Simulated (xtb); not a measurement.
# GFN2-xTB run of BSiNH5Cl (SMILES B[SiH](N)Cl)

Aim: an optimisation with harmonic vibrations of BSiNH5Cl. 

The calculation is run with xtb 6.7.1.

6 further runs of the same task are left out: 2 that didn't finish, 4 set aside as unsound or not needed.

## Step 1: The molecule

BSiNH5Cl: 9 atoms, total charge 0, spin state singlet. As SMILES, `B[SiH](N)Cl`. Geometry: a rough force-field guess. This is one conformer, not always the lowest. The run starts from this shape.

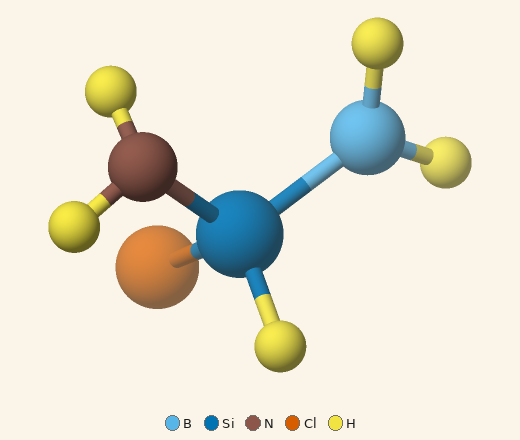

Viewed from a chosen angle; boron blue, silicon blue, nitrogen brown, chlorine orange, hydrogen yellow.

## Step 2: An optimisation with harmonic vibrations at GFN2-xTB

Contents of .CHRG:

```
0
```

Contents of .UHF:

```
0
```

Contents of start.xyz:

```xyz
9

B     -0.534700     1.356900    -0.597100
Si     0.364600    -0.271900    -0.353600
N      0.389100    -0.664700     1.377100
Cl    -0.543400    -1.786400    -1.394800
H     -0.725900     1.829700    -1.714900
H     -1.022200     1.995700     0.321300
H      1.766100    -0.130700    -0.862400
H      0.955100    -1.565000     1.469400
H     -0.560200    -0.809900     1.737900
```

The run is started by

```console
$ xtb start.xyz --json --ohess --gfn 2 -P 1 | tee start.out
```

What it wrote:

```text
* xtb version 6.7.1
   ID    Z sym.   atoms
    1    5 B      1
    2   14 Si     2
    3    7 N      3
    4   17 Cl     4
    5    1 H      5-9

           -------------------------------------------------
          |                Calculation Setup                |
           -------------------------------------------------

          program call               : xtb start.xyz --json --ohess --gfn 2 -P 1
          coordinate file            : start.xyz
          omp threads                :                     1

           -------------------------------------------------
          |                 G F N 2 - x T B                 |
           -------------------------------------------------

      * Hamiltonian:
        H0-scaling (s, p, d)           1.850000    2.230000    2.230000
        zeta-weighting                 0.500000
      * Dispersion:
        s8                             2.700000
        a1                             0.520000
        a2                             5.000000
        s9                             5.000000
      * Repulsion:
        kExp                           1.500000    1.000000
        rExp                           1.000000
      * Coulomb:
        alpha                          2.000000
        third order                    shell-resolved
        anisotropic                    true
        a3                             3.000000
        a5                             4.000000
        cn-shift                       1.200000
        cn-exp                         4.000000
        max-rad                        5.000000

          ...................................................
          :                      SETUP                      :
          :.................................................:
          :  # basis functions                  33          :
          :  # atomic orbitals                  31          :
          :  # shells                           15          :
          :  # electrons                        24          :
          :  max. iterations                   250          :
          :  Hamiltonian                  GFN2-xTB          :
          :  restarted?                      false          :
          :  GBSA solvation                  false          :
          :  PC potential                    false          :
          :  electronic temp.          300.0000000     K    :
          :  accuracy                    1.0000000          :
          :  -> integral cutoff          0.2500000E+02      :
          :  -> integral neglect         0.1000000E-07      :
          :  -> SCF convergence          0.1000000E-05 Eh   :
          :  -> wf. convergence          0.1000000E-03 e    :
          :  Broyden damping             0.4000000          :
          :  net charge                          0          :
          :  unpaired electrons                  0          :
          ...................................................

 iter      E             dE          RMSdq      gap      omega  full diag
   1    -12.9359651 -0.129360E+02  0.981E+00    3.02       0.0  T
   2    -13.0765696 -0.140605E+00  0.681E+00    1.30       1.0  T
   3    -13.0805593 -0.398967E-02  0.339E+00    2.34       1.0  T
[... 11 lines of this table left out ...]
  15    -13.0846518 -0.922091E-09  0.729E-04    2.43      45.7  T

   *** convergence criteria satisfied after 15 iterations ***

         #    Occupation            Energy/Eh            Energy/eV
      -------------------------------------------------------------
         1        2.0000           -1.0457658             -28.4567
       ...           ...                  ...                  ...
         6        2.0000           -0.4685795             -12.7507
         7        2.0000           -0.4504833             -12.2583
         8        2.0000           -0.4439886             -12.0815
[... 8 lines of this table left out ...]
        17                         -0.0284009              -0.7728
       ...                                ...                  ...
        31                          0.8119230              22.0935
      -------------------------------------------------------------
                  HL-Gap            0.0894225 Eh            2.4333 eV
             Fermi-level           -0.3444660 Eh           -9.3734 eV

 SCC (total)                   0 d,  0 h,  0 min,  0.006 sec
 SCC setup                      ...        0 min,  0.000 sec (  1.177%)
 Dispersion                     ...        0 min,  0.000 sec (  0.603%)
 classical contributions        ...        0 min,  0.000 sec (  0.128%)
 integral evaluation            ...        0 min,  0.001 sec ( 11.598%)
 iterations                     ...        0 min,  0.004 sec ( 64.280%)
 molecular gradient             ...        0 min,  0.001 sec ( 20.576%)
 printout                       ...        0 min,  0.000 sec (  1.415%)

[... 3 lines left out ...]
         :: total energy             -13.002853395187 Eh    ::
[... 32 lines left out ...]
          :   energy convergence         0.5000000E-05 Eh   :
          :   grad. convergence          0.1000000E-02 Eh/α :
[... 26 lines left out ...]
 * total energy  :   -13.0028534 Eh     change       -0.1247463E-08 Eh
[... 16 lines left out ...]
 * total energy  :   -13.0132801 Eh     change       -0.1042670E-01 Eh
[... 16 lines left out ...]
 * total energy  :   -13.0138126 Eh     change       -0.5324831E-03 Eh
[... 16 lines left out ...]
 * total energy  :   -13.0159787 Eh     change       -0.2166156E-02 Eh
[... 16 lines left out ...]
 * total energy  :   -13.0162884 Eh     change       -0.3096864E-03 Eh
[... 16 lines left out ...]
 * total energy  :   -13.0164683 Eh     change       -0.1798556E-03 Eh
[... 16 lines left out ...]
 * total energy  :   -13.0166595 Eh     change       -0.1912474E-03 Eh
[... 16 lines left out ...]
 * total energy  :   -13.0167382 Eh     change       -0.7867281E-04 Eh
[... 16 lines left out ...]
 * total energy  :   -13.0168260 Eh     change       -0.8775830E-04 Eh
[... 16 lines left out ...]
 * total energy  :   -13.0168887 Eh     change       -0.6278769E-04 Eh
[... 16 lines left out ...]
 * total energy  :   -13.0169718 Eh     change       -0.8303432E-04 Eh
[... 16 lines left out ...]
 * total energy  :   -13.0170208 Eh     change       -0.4907237E-04 Eh
[... 16 lines left out ...]
 * total energy  :   -13.0170367 Eh     change       -0.1584824E-04 Eh
[... 16 lines left out ...]
 * total energy  :   -13.0170551 Eh     change       -0.1837160E-04 Eh
[... 18 lines left out ...]
 * total energy  :   -13.0170609 Eh     change       -0.5879356E-05 Eh
[... 18 lines left out ...]
 * total energy  :   -13.0170719 Eh     change       -0.1091098E-04 Eh
[... 16 lines left out ...]
 * total energy  :   -13.0170846 Eh     change       -0.1275111E-04 Eh
[... 17 lines left out ...]
 * total energy  :   -13.0170932 Eh     change       -0.8603628E-05 Eh
[... 16 lines left out ...]
 * total energy  :   -13.0171039 Eh     change       -0.1065159E-04 Eh
[... 16 lines left out ...]
 * total energy  :   -13.0171154 Eh     change       -0.1150503E-04 Eh
[... 29 lines left out ...]
 * total energy  :   -13.0171248 Eh     change       -0.9465788E-05 Eh
[... 16 lines left out ...]
 * total energy  :   -13.0170718 Eh     change        0.5303000E-04 Eh
[... 18 lines left out ...]
 * total energy  :   -13.0171280 Eh     change       -0.5620636E-04 Eh
[... 16 lines left out ...]
 * total energy  :   -13.0171352 Eh     change       -0.7162934E-05 Eh
[... 17 lines left out ...]
 * total energy  :   -13.0171375 Eh     change       -0.2333315E-05 Eh
[... 4 lines left out ...]
   *** GEOMETRY OPTIMIZATION CONVERGED AFTER 25 ITERATIONS ***
[... 2 lines left out ...]
 total energy gain   :        -0.0142841 Eh       -8.9634 kcal/mol
[... 15 lines left out ...]
 final structure:
[... 33 lines left out ...]
          |                Final Singlepoint                |
[... 18 lines left out ...]
          :  -> SCF convergence          0.1000000E-05 Eh   :
          :  -> wf. convergence          0.1000000E-03 e    :
[... 10 lines left out ...]
   *** convergence criteria satisfied after 3 iterations ***
[... 28 lines left out ...]
         :: total energy             -13.017137509703 Eh    ::
[... 23 lines left out ...]
writing file <hessian>, containing the non-mass-weighted Hessian matrix in atomic units (Eₕ/Bohr²).
[... 58 lines left out ...]
molecular dipole:
[... 20 lines left out ...]
 * 8 selected distances

     #   Z          #   Z                                           value/Å
     1   5          2  14                                         1.9529420
     2  14          3   7                                         1.7261412
     2  14          4  17                                         2.0822886 (max)
     1   5          5   1                                         1.1684698
     1   5          6   1                                         1.1688845
     2  14          7   1                                         1.4676944
     3   7          8   1                                         1.0074944
     3   7          9   1                                         1.0070337 (min)

 * 6 distinct bonds (by element types)

   Z      Z             #   av. dist./Å        max./Å        min./Å
   1 H    5 B           2     1.1686772     1.1688845     1.1684698
   1 H    7 N           2     1.0072640     1.0074944     1.0070337
   1 H   14 Si          1     1.4676944     1.4676944     1.4676944
   5 B   14 Si          1     1.9529420     1.9529420     1.9529420
   7 N   14 Si          1     1.7261412     1.7261412     1.7261412
  14 Si  17 Cl          1     2.0822886     2.0822886     2.0822886

           -------------------------------------------------
          |               Frequency Printout                |
           -------------------------------------------------
 projected vibrational frequencies (cm⁻¹)
eigval :       -0.00    -0.00    -0.00    -0.00     0.00     0.00
eigval :       99.29   122.99   177.92   206.51   222.21   398.99
eigval :      485.84   609.01   658.95   683.22   712.83   742.76
eigval :      823.08   894.99  1192.80  1522.02  2211.12  2657.22
eigval :     2691.59  3470.73  3504.48
 reduced masses (amu)
    1:     10.32    2:      4.16    3:      4.71    4:     11.53    5:     15.73    6:      4.23
    7:      1.87    8:      1.46    9:      3.58   10:      1.75   11:      1.47   12:     10.47
   13:      1.37   14:      1.10   15:      1.12   16:      3.46   17:      1.17   18:      1.35
   19:      1.28   20:      6.09   21:      1.17   22:      1.11   23:      1.04   24:      1.05
   25:      1.12   26:      1.05   27:      1.09
 IR intensities (km·mol⁻¹)
    1:      0.01    2:      0.29    3:      0.84    4:      0.41    5:      0.38    6:      0.97
    7:      1.68    8:      0.73    9:      6.03   10:      3.92   11:     21.75   12:     19.80
   13:    320.30   14:     71.80   15:    121.59   16:     26.11   17:     66.78   18:     11.53
   19:    102.39   20:    146.31   21:     18.10   22:     48.94   23:    260.73   24:     39.07
   25:     89.32   26:      7.32   27:      0.14
 Raman intensities (Ä⁴*amu⁻¹)
    1:      0.00    2:      0.00    3:      0.00    4:      0.00    5:      0.00    6:      0.00
    7:      0.00    8:      0.00    9:      0.00   10:      0.00   11:      0.00   12:      0.00
   13:      0.00   14:      0.00   15:      0.00   16:      0.00   17:      0.00   18:      0.00
   19:      0.00   20:      0.00   21:      0.00   22:      0.00   23:      0.00   24:      0.00
   25:      0.00   26:      0.00   27:      0.00
 output can be read by thermo (or use thermo option).
 writing <g98.out> molden fake output.
 recommended (thermochemical) frequency scaling factor: 1.0
           -------------------------------------------------
          |             Thermodynamic Functions             |
           -------------------------------------------------

c1  symmetry found (for desy threshold:  0.10E+00) used in thermo

          ...................................................
          :                      SETUP                      :
          :.................................................:
          :  # frequencies                          21      :
          :  # imaginary freq.                       0      :
          :  linear?                             false      :
          :  only rotor calc.                    false      :
          :  symmetry                               c1      :
          :  rotational number                       1      :
          :  scaling factor                  1.0000000      :
          :  rotor cutoff                   50.0000000 cm⁻¹ :
          :  imag. cutoff                  -20.0000000 cm⁻¹ :
          :.................................................:

    mode    ω/cm⁻¹     T·S(HO)/kcal·mol⁻¹    T·S(FR)/kcal·mol⁻¹   T·S(vib)
   ------------------------------------------------------------------------
       1     99.29    -1.03402 ( 93.96%)    -0.85298 (  6.04%)    -1.02308
       2    122.99    -0.91019 ( 97.34%)    -0.78963 (  2.66%)    -0.90699
       3    177.92    -0.70068 ( 99.38%)    -0.68033 (  0.62%)    -0.70055
       4    206.51    -0.61845 ( 99.66%)    -0.63622 (  0.34%)    -0.61851
       5    222.21    -0.57872 ( 99.74%)    -0.61453 (  0.26%)    -0.57881
   ------------------------------------------------------------------------

   temp. (K)  partition function   enthalpy   heat capacity  entropy
                                   cal/mol     cal/K/mol   cal/K/mol   J/K/mol
 298.15  VIB   40.1                 2763.765     17.792     16.556
         ROT  0.128E+06              888.727      2.981     26.353
         INT  0.514E+07             3652.492     20.773     42.910
         TR   0.276E+26             1481.212      4.968     39.514
         TOT                        5133.7046    25.7413    82.4239   344.8614

       T/K    H(0)-H(T)+PV         H(T)/Eh          T*S/Eh         G(T)/Eh
   ------------------------------------------------------------------------
    298.15    0.818108E-02    0.630589E-01    0.391622E-01    0.238966E-01
   ------------------------------------------------------------------------

         :::::::::::::::::::::::::::::::::::::::::::::::::::::
         ::                  THERMODYNAMIC                  ::
         :::::::::::::::::::::::::::::::::::::::::::::::::::::
         :: total free energy         -12.993240864289 Eh   ::
         ::.................................................::
         :: total energy              -13.017137509759 Eh   ::
         :: zero point energy           0.054877800615 Eh   ::
         :: G(RRHO) w/o ZPVE           -0.030981155145 Eh   ::
         :: G(RRHO) contrib.            0.023896645470 Eh   ::
         :::::::::::::::::::::::::::::::::::::::::::::::::::::

optimized geometry written to: xtbopt.xyz

           -------------------------------------------------
          | TOTAL ENERGY              -13.017137509759 Eh   |
          | TOTAL ENTHALPY            -12.954078630136 Eh   |
          | TOTAL FREE ENERGY         -12.993240864289 Eh   |
          | GRADIENT NORM               0.000114122200 Eh/α |
          | HOMO-LUMO GAP               2.500004565897 eV   |
           -------------------------------------------------

------------------------------------------------------------------------
------------------------------------------------------------------------
 total:
 * wall-time:     0 d,  0 h,  0 min,  0.320 sec
 *  cpu-time:     0 d,  0 h,  0 min,  0.320 sec
 * ratio c/w:     1.000 speedup
 SCF:
 * wall-time:     0 d,  0 h,  0 min,  0.006 sec
 *  cpu-time:     0 d,  0 h,  0 min,  0.006 sec
 * ratio c/w:     1.000 speedup
 ANC optimizer:
 * wall-time:     0 d,  0 h,  0 min,  0.105 sec
 *  cpu-time:     0 d,  0 h,  0 min,  0.105 sec
 * ratio c/w:     1.000 speedup
 analytical hessian:
 * wall-time:     0 d,  0 h,  0 min,  0.200 sec
 *  cpu-time:     0 d,  0 h,  0 min,  0.200 sec
 * ratio c/w:     1.000 speedup
```

Standard error:

```text
normal termination of xtb
```

Wall time 0.33 s (1 thread of Arm Neoverse V1, shared host).

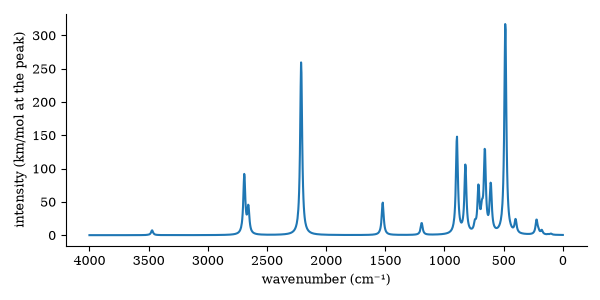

Harmonic infrared spectrum, unscaled, lines broadened by 10 cm⁻¹.

## Step 3: Results

Level: GFN2-xTB.

| quantity | value |
| --- | --- |
| total energy at the end | -13.01714 Eh |
| dipole moment | 2.53 D |
| HOMO energy | -10.60 eV |
| LUMO energy | -8.10 eV |
| HOMO–LUMO gap | 2.50 eV |
| dispersion energy | -13.64 kJ/mol |
| mean polarisability (D4 model) | 65.0 bohr³ |
| lowest harmonic wavenumber | 99 cm⁻¹ |
| highest harmonic wavenumber | 3504 cm⁻¹ |
| zero-point energy | 144.1 kJ/mol |

At the final geometry: Bond lengths: B1–Si2 1.953 Å, Si2–N3 1.726 Å, Si2–Cl4 2.082 Å, B1–H5 1.168 Å, B1–H6 1.169 Å, Si2–H7 1.468 Å, N3–H8 1.007 Å, N3–H9 1.007 Å. Some angles: B1–Si2–N3 112.1°, B1–Si2–Cl4 105.7°, N3–Si2–Cl4 111.6°, B1–Si2–H7 122.5°, N3–Si2–H7 101.8°, Cl4–Si2–H7 102.8°, Si2–B1–H5 121.0°, Si2–B1–H6 122.2°, Si2–N3–H8 120.4°, Si2–N3–H9 120.3°. All 21 modes are real, so the shape is a minimum at this level. Mulliken charges run from -0.41 on N3 to +0.48 on Si2.
